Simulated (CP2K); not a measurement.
**PM6 run of CH6FNSn (SMILES N[CH](F)[SnH3])**

Aim: the vertical electron affinity of CH6FNSn at PM6, from 2 runs. 

The results are computed with CP2K 2026.2.

1 further run of the same task is left out (set aside as unsound or not needed).

## 1. The structure to begin with

CH6FNSn has 10 atoms, charge 0, and is taken as a singlet. As SMILES, `N[CH](F)[SnH3]`. Geometry: a GFN2-xTB relaxation, a rough one for these elements and not checked as a minimum. This is one conformer, not always the lowest.

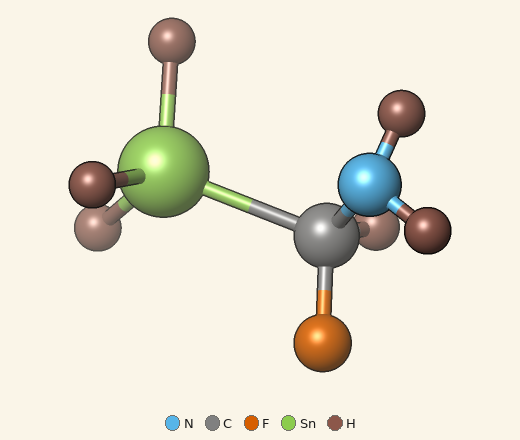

Viewed from a chosen angle; nitrogen blue, carbon grey, fluorine orange, tin green, hydrogen brown.

## 2. Energy and forces at PM6

molecule.xyz

```xyz
10

N      0.041880     1.470270    -0.561370
C     -0.144860     0.070360    -0.815860
F      0.768640    -0.322340    -1.754100
Sn     0.192460    -1.020050     1.096960
H      0.278460     1.952660    -1.422670
H     -0.810480     1.868790    -0.191230
H     -1.126020    -0.181390    -1.246520
H      0.103810    -2.686940     0.969070
H     -0.972170    -0.555710     2.200790
H      1.668270    -0.595640     1.724920
```

run.inp

```
&FORCE_EVAL
  METHOD QS
  &DFT
    CHARGE 0
    MULTIPLICITY 1
    &QS
      METHOD PM6
      EPS_DEFAULT 1.0E-10
      &SE
        &COULOMB
          CUTOFF [angstrom] 50
          RC_RANGE [angstrom] 0
        &END
        &EXCHANGE
          CUTOFF [angstrom] 50
          RC_RANGE [angstrom] 0
        &END
      &END
    &END
    &POISSON
      PERIODIC NONE
      POISSON_SOLVER ANALYTIC
    &END
    &SCF
      SCF_GUESS ATOMIC
      EPS_SCF 1.0E-06
      MAX_SCF 80
      ADDED_MOS 2
      &DIAGONALIZATION
        ALGORITHM STANDARD
      &END
      &MIXING
        METHOD DIRECT_P_MIXING
        ALPHA 0.4
      &END
    &END
    &PRINT
      &MOMENTS
        PERIODIC F
        REFERENCE COM
        MAX_MOMENT 1
      &END
      &MO ON
        ENERGIES T
        OCCUPATION_NUMBERS T
        NDIGITS 6
        &EACH
          QS_SCF 0
        &END
        ADD_LAST NUMERIC
      &END
      &HIRSHFELD OFF
      &END
    &END
  &END
  # structure
  &SUBSYS
    # box in angstrom
    &CELL
      ABC [angstrom] 14.8 16.6 16
      PERIODIC NONE
    &END
    &TOPOLOGY
      COORD_FILE_NAME molecule.xyz
      COORD_FILE_FORMAT XYZ
      &CENTER_COORDINATES
      &END
    &END
  &END
  &PRINT
    &FORCES ON
    &END
  &END
&END

&GLOBAL
  PROJECT_NAME run
  RUN_TYPE ENERGY_FORCE
  PRINT_LEVEL MEDIUM
&END
```

Launch:

```
$ OMP_NUM_THREADS=1 cp2k.psmp -i run.inp > run.out 2>&1
```

Log:

```text
CP2K| version string:                                       CP2K version 2026.2
[...]
 GLOBAL| Method name                                                        CP2K
[...]
 GLOBAL| Run type                                                   ENERGY_FORCE
[...]
                             - Atoms:                                         10
[...]
                             - Spherical basis functions:                     22
[...]
 Number of electrons:                                                         26
[...]
     1 P_Mix/Diag. 0.40E+00    0.0     0.79859567       -28.2970331205 -2.83E+01
[...]
    17 DIIS/Diag.  0.26E-06    0.0     0.00000056       -34.0701002006 -2.16E-11
  *** SCF run converged in    17 steps ***
  Core-core repulsion energy [eV]:                           1628.32871466191114
  Core Hamiltonian energy [eV]:                             -1505.57795912313281
  Two-electron integral energy [eV]:                        -2099.69066025928123
  Electronic energy [eV]:                                   -2555.42328925277343
  Total energy [eV]:                                         -927.09457459086229
  Atomic reference energy [eV]:                               926.94857879979315
  Heat of formation [kcal/mol]:                                -3.36674318995341
[...]
 SE_DIPOLE| Moment [Debye]          2.30347293       0.20692585      -0.67701474
 SE_DIPOLE| Derivative [a.u.]       0.00000000       0.00000000       0.00000000
 ENERGY| Total FORCE_EVAL ( QS ) energy [hartree]            -34.070100200637292
 FORCES| Atomic forces [hartree/bohr]
 FORCES|   Atom     x               y               z               |f|
 FORCES|      1  6.92330578E-03  2.88774588E-02  2.53472552E-03   2.98037686E-02
 FORCES|      2 -4.56150169E-03 -3.32217920E-02 -1.91567251E-03   3.35881611E-02
 FORCES|      3  1.85526765E-03 -4.52913163E-03  6.99984421E-03   8.54124524E-03
 FORCES|      4 -8.69311252E-04 -3.62104183E-03 -4.88180079E-03   6.14000203E-03
 FORCES|      5  1.29296825E-03  8.23967268E-03 -4.54959456E-04   8.35290135E-03
 FORCES|      6 -2.54501463E-03  6.46746673E-03  9.85652247E-04   7.01973901E-03
 FORCES|      7 -6.47828872E-03 -5.88223179E-03 -1.61292025E-03   8.89777429E-03
 FORCES|      8 -1.21505161E-03 -1.01212101E-02 -8.56600272E-03   1.33150910E-02
 FORCES|      9 -1.19921534E-02  7.17067818E-03  4.25478452E-03   1.46059426E-02
 FORCES|     10  1.75897796E-02  6.62013108E-03  2.65634924E-03   1.89811136E-02
 FORCES| Sum    -5.34294831E-16 -4.99600361E-16 -2.77555756E-17
 FORCES| Total atomic force                                       7.32012199E-16
[...]
```

Run time: 0.28 s. Hardware: 1 thread of Arm Neoverse V1, shared host.

## 3. The doublet anion

molecule.xyz is that of step 2.

mol.inp

```
&global
   project mol
   run_type ENERGY_FORCE
   print_level MEDIUM
&end global

&force_eval
   method QS
   &dft
      charge -1
      multiplicity 2
      lsd T
      ! Quickstep
      &qs
         method PM6
         eps_default 1.0E-10
         &se
            &coulomb
               cutoff [angstrom] 50
               rc_range [angstrom] 0
            &end coulomb
            &exchange
               cutoff [angstrom] 50
               rc_range [angstrom] 0
            &end exchange
         &end se
      &end qs
      ! cluster boundary conditions
      &poisson
         periodic NONE
         poisson_solver ANALYTIC
      &end poisson
      ! self-consistent field
      &scf
         scf_guess ATOMIC
         eps_scf 1.0E-06
         max_scf 100
         added_mos 8
         &diagonalization
            algorithm STANDARD
         &end diagonalization
         &mixing
            method DIRECT_P_MIXING
            alpha 0.4
         &end mixing
      &end scf
      &print
         &moments
            periodic F
            reference COM
            max_moment 1
         &end moments
         &mo ON
            energies T
            occupation_numbers T
            ndigits 6
            &each
               qs_scf 0
            &end each
            add_last NUMERIC
         &end mo
         &hirshfeld OFF
         &end hirshfeld
      &end print
   &end dft
   &subsys
      ! vacuum box
      &cell
         abc [angstrom] 14.8 16.6 16
         periodic NONE
      &end cell
      &topology
         coord_file_name molecule.xyz
         coord_file_format XYZ
         &center_coordinates
         &end center_coordinates
      &end topology
   &end subsys
   &print
      &forces ON
      &end forces
   &end print
&end force_eval
```

Launch:

```
$ OMP_NUM_THREADS=1 cp2k.psmp -i mol.inp -o mol.out
```

Log:

```text
CP2K| version string:                                       CP2K version 2026.2
[...]
 GLOBAL| Method name                                                        CP2K
[...]
 GLOBAL| Run type                                                   ENERGY_FORCE
[...]
                             - Atoms:                                         10
[...]
                             - Spherical basis functions:                     22
[...]
 Number of electrons:                                                         14
[...]
     1 P_Mix/Diag. 0.40E+00    0.0     0.46205321       -28.5341764436 -2.85E+01
[...]
    23 DIIS/Diag.  0.11E-06    0.0     0.00000084       -34.0430632227 -1.28E-11
  *** SCF run converged in    23 steps ***
  Core-core repulsion energy [eV]:                           1628.32871466191114
  Core Hamiltonian energy [eV]:                             -1531.37489960989410
  Two-electron integral energy [eV]:                        -2046.62535211494037
  Electronic energy [eV]:                                   -2554.68757566736440
  Total energy [eV]:                                         -926.35886100545326
  Atomic reference energy [eV]:                               926.94857879979315
  Heat of formation [kcal/mol]:                                13.59921648116113
[...]
 SE_DIPOLE| Moment [Debye]          1.68142890       0.27464775      -1.56883353
 SE_DIPOLE| Derivative [a.u.]       0.00000000       0.00000000       0.00000000
 ENERGY| Total FORCE_EVAL ( QS ) energy [hartree]            -34.043063222683514
 FORCES| Atomic forces [hartree/bohr]
 FORCES|   Atom     x               y               z               |f|
 FORCES|      1  8.40090132E-03  3.84211511E-02 -2.76279530E-03   3.94257915E-02
 FORCES|      2 -1.25050249E-02 -1.16041207E-02 -3.33793235E-02   3.74861375E-02
 FORCES|      3  5.88745154E-03 -3.55445314E-03 -4.01008254E-03   7.96096632E-03
 FORCES|      4 -4.75486364E-03 -1.53219579E-02  4.13870562E-03   1.65680417E-02
 FORCES|      5 -2.04747202E-03  8.39712423E-03 -3.80771135E-04   8.65152147E-03
 FORCES|      6 -9.32584483E-04  3.56454017E-03  2.87082485E-04   3.69568353E-03
 FORCES|      7 -4.52183616E-03 -3.36697225E-03 -2.60144659E-03   6.20894747E-03
 FORCES|      8  1.38868905E-03 -2.22351820E-02  4.78439665E-03   2.27864483E-02
 FORCES|      9 -1.27651797E-02  3.10519042E-03  1.98842561E-02   2.38322400E-02
 FORCES|     10  2.18499190E-02  2.59467999E-03  1.40399782E-02   2.61011937E-02
 FORCES| Sum     8.25728375E-16 -9.43689571E-16  5.27355937E-16
 FORCES| Total atomic force                                       1.36032409E-15
[...]
```

Wall time 0.3 s (1 thread of Arm Neoverse V1, shared host).

## 4. Outcome

Level: PM6.

| quantity | value |
| --- | --- |
| singlet CH6FNSn: total energy | -34.07010 Eh |
| singlet CH6FNSn: dipole moment | 2.41 D |
| singlet CH6FNSn: HOMO energy | -9.06 eV |
| singlet CH6FNSn: LUMO energy | 1.09 eV |
| singlet CH6FNSn: HOMO–LUMO gap | 10.15 eV |
| singlet CH6FNSn: heat of formation at this unrelaxed shape | -3.4 kcal/mol |
| singlet CH6FNSn: largest force on an atom | 1.727 eV/Å |
| doublet anion: total energy | -34.04306 Eh |
| doublet anion: HOMO energy (highest over α and β) | 0.39 eV |
| doublet anion: LUMO energy (lowest over α and β) | 7.84 eV |
| doublet anion: heat of formation at this unrelaxed shape | 13.6 kcal/mol |
| doublet anion: largest force on an atom | 2.027 eV/Å |
| vertical electron affinity (to the doublet anion) | -0.736 eV |

**Reading.** The anion lies 0.74 eV (17.0 kcal/mol) above the neutral: the electron isn't bound at this level. The largest force (singlet CH6FNSn) is 1.73 eV/Å: the shape isn't a stationary point for this species at this level. The HOMO (doublet anion) lies at positive energy, 0.39 eV: the electron is unbound at this level or held by a compact basis; values depend on the basis.
